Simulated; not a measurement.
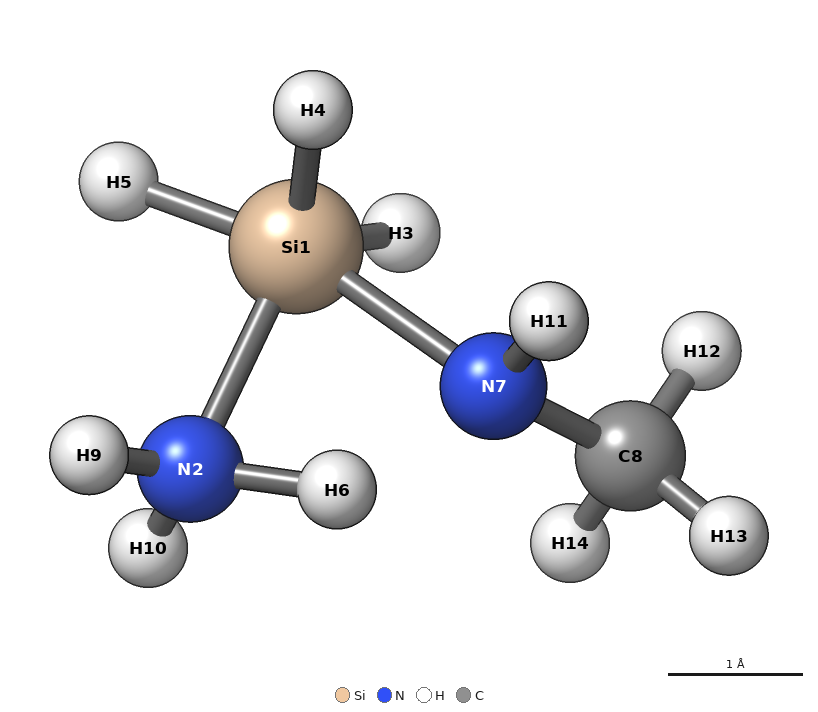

The view is orthographic, and the bar gives the scale. Computed geometry: PBE0-D4/def2-TZVP saddle-point search.

Give an XYZ file in the frame of the picture: x to the right, y up, z towards the viewer, origin at the mean of the atomic positions.

```xyz
14
CH10N2Si
Si  -0.76   1.00  -0.23
N   -1.55  -0.66   0.32
H    0.02   1.11  -1.51
H   -0.64   2.03   0.86
H   -2.09   1.49  -0.80
H   -0.45  -0.82   0.74
N    0.72  -0.04   0.59
C    1.75  -0.57  -0.28
H   -2.31  -0.56   0.98
H   -1.87  -1.26  -0.44
H    1.13   0.44   1.38
H    2.28   0.22  -0.83
H    2.48  -1.17   0.26
H    1.29  -1.22  -1.04
```

The run behind this (14 atoms in its input) took 6.3 s of wall time on 8 threads of Arm Neoverse V1. The host was shared, and the program was a development build.
